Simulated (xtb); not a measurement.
**[SiBrF4]− (SMILES F[Si-](F)(F)(F)Br): GFN2-xTB (GBSA methanol, surface grid vtight)**

We compute a geometry optimisation of [SiBrF4]−. 

Program for the calculation: xtb 6.7.1 later snapshot.

3 further runs of the same task are left out: 3 set aside as unsound or not needed.

### Step 1. The system as given

The species is [SiBrF4]− (6 atoms), meant as a singlet with charge -1. SMILES: `F[Si-](F)(F)(F)Br`. The shape was relaxed beforehand at GFN2-xTB. The run starts from this shape.

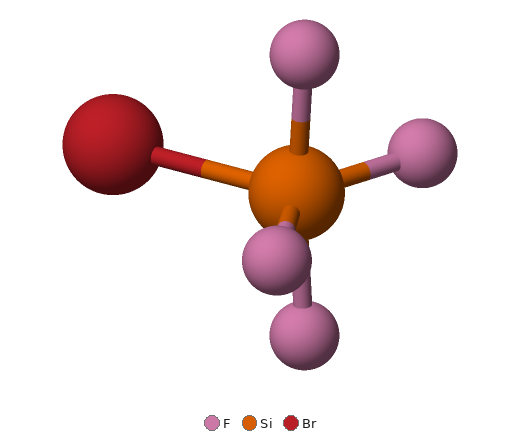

The structure, seen from a chosen angle (fluorine pink, silicon orange, bromine red).

### Step 2. A structure relaxation at GFN2-xTB (GBSA methanol, surface grid vtight)

Contents of input.inp:

```
$gbsa
   gbsagrid=vtight
$end
```

Contents of coord:

```
$coord
      1.805992360044     -2.338384901134      1.185916526770  f
      0.056672886478     -0.179240522921     -0.145508911596  si
     -1.105848830870      0.123777061163     -2.982875995938  f
     -2.459837599164     -1.845185279868      0.628390628222  f
      2.660450924554      1.210804219831     -1.143114230047  f
     -0.957429741042      3.028210525668      2.457191982590  br
$end
```

Command:

```console
$ xtb coord --chrg -1 --opt --gfn 2 -I input.inp --gbsa methanol --parallel 1 > out.txt 2> xtb.err
```

The program printed:

```text
* xtb version 6.7.1
[...]
      * Solvation model:               GBSA
        Solvent                        methanol
[...]
        Solvent mass                       3.2040E+01 g/mol
[...]
          :  # basis functions                  36          :
[...]
          :  # electrons                        40          :
[...]
          :  Hamiltonian                  GFN2-xTB          :
[...]
          :  net charge                         -1          :
          :  unpaired electrons                  0          :
[...]
   *** convergence criteria satisfied after 14 iterations ***
[...]
   *** GEOMETRY OPTIMIZATION CONVERGED AFTER 9 ITERATIONS ***
[...]
   *** convergence criteria satisfied after 3 iterations ***
[...]
         ::                     SUMMARY                     ::
         :::::::::::::::::::::::::::::::::::::::::::::::::::::
         :: total energy             -25.367182745992 Eh    ::
         :: w/o Gsasa/hb/shift       -25.366841354641 Eh    ::
         :: gradient norm              0.000124427775 Eh/a0 ::
         :: HOMO-LUMO gap              7.789618977381 eV    ::
         ::.................................................::
         :: SCC energy               -25.409595542283 Eh    ::
         :: -> isotropic ES            0.204940431498 Eh    ::
         :: -> anisotropic ES         -0.030682834030 Eh    ::
         :: -> anisotropic XC         -0.046918155833 Eh    ::
         :: -> dispersion             -0.004369530581 Eh    ::
         :: -> Gsolv                  -0.087771769280 Eh    ::
         ::    -> Gelec               -0.087430377930 Eh    ::
         ::    -> Gsasa               -0.003321912010 Eh    ::
         ::    -> Ghb                 -0.000376408863 Eh    ::
         ::    -> Gshift               0.003356929523 Eh    ::
[...]
        20        2.0000           -0.4192747             -11.4090 (HOMO)
        21                         -0.1330115              -3.6194 (LUMO)
[...]
     #   Z          covCN         q      C6AA      α(0)
     1   9          0.705    -0.368    13.139     4.280
     2  14          3.646     0.776    91.105    18.302
     3   9          0.705    -0.368    13.139     4.280
     4   9          0.717    -0.395    13.464     4.333
     5   9          0.717    -0.395    13.464     4.333
     6  35          0.854    -0.250   191.829    22.331
[...]
     #   Z sym  total        # sym  WBO       # sym  WBO       # sym  WBO
 ---------------------------------------------------------------------------
     1   9      1.029 --     2      0.904
     2  14      4.460 --     6      0.913     3      0.904     1      0.904
                             5      0.869     4      0.869
     3   9      1.029 --     2      0.904
     4   9      0.990 --     2      0.869
     5   9      0.990 --     2      0.869
     6  35      1.033 --     2      0.913
 ---------------------------------------------------------------------------
[...]
molecular dipole:
                 x           y           z       tot (Debye)
 q only:       -0.064       0.202       0.164
   full:        0.425      -1.343      -1.090       4.527
molecular quadrupole (traceless):
[...]
          | TOTAL ENERGY              -25.367182745992 Eh   |
          | GRADIENT NORM               0.000124427775 Eh/α |
          | HOMO-LUMO GAP               7.789618977381 eV   |
           -------------------------------------------------
[...]
```

Standard error:

```text
normal termination of xtb
```

Wall time 0.071 s (1 thread of Arm Neoverse V1, shared host).

Step by step:

| step | energy from the first frame kept (eV) |
| --- | --- |
| 0 | 0.0000 |
| 1 | -0.0010 |
| 2 | -0.0110 |
| 3 | -0.0119 |
| 4 | -0.0121 |
| 5 | -0.0106 |
| 6 | -0.0122 |
| 7 | -0.0124 |
| 8 | -0.0125 |

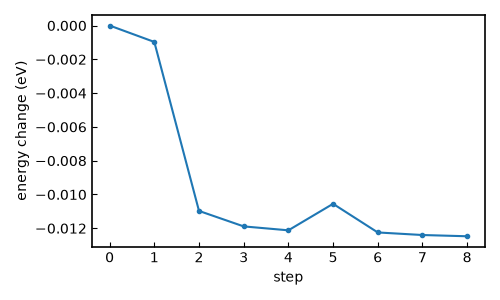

Energy along the run.

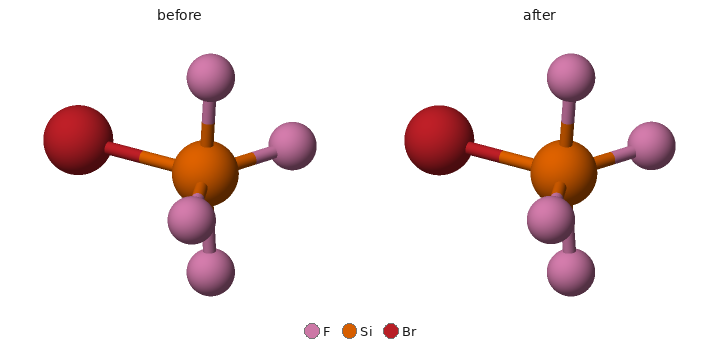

Before and after, at one scale.

After the run. Bond lengths: F1–Si2 1.631 Å, Si2–F3 1.631 Å, Si2–F4 1.653 Å, Si2–F5 1.653 Å, Si2–Br6 2.207 Å. Angles: F1–Si2–F3 132.1°, F1–Si2–F4 88.2°, F1–Si2–F5 88.2°, F1–Si2–Br6 113.9°, F3–Si2–F4 88.2°, F3–Si2–F5 88.2°, F3–Si2–Br6 113.9°, F4–Si2–F5 171.2°, F4–Si2–Br6 94.4°, F5–Si2–Br6 94.4°.

### Step 3. Results

At GFN2-xTB (GBSA methanol, surface grid vtight):

```
                      quantity          value
       total energy at the end   -25.36718 Eh
                   HOMO energy      -11.41 eV
                   LUMO energy       -3.62 eV
                 HOMO–LUMO gap        7.79 eV
             dispersion energy  -11.47 kJ/mol
    solvent term in the energy  -230.4 kJ/mol
mean polarisability (D4 model)     57.9 bohr³
```

At the final geometry: Bond lengths: F1–Si2 1.631 Å, Si2–F3 1.631 Å, Si2–F4 1.653 Å, Si2–F5 1.653 Å, Si2–Br6 2.207 Å. Angles: F1–Si2–F3 132.1°, F1–Si2–F4 88.2°, F1–Si2–F5 88.2°, F1–Si2–Br6 113.9°, F3–Si2–F4 88.2°, F3–Si2–F5 88.2°, F3–Si2–Br6 113.9°, F4–Si2–F5 171.2°, F4–Si2–Br6 94.4°, F5–Si2–Br6 94.4°. The optimisation took 9 steps and changed the energy by -0.012 eV.
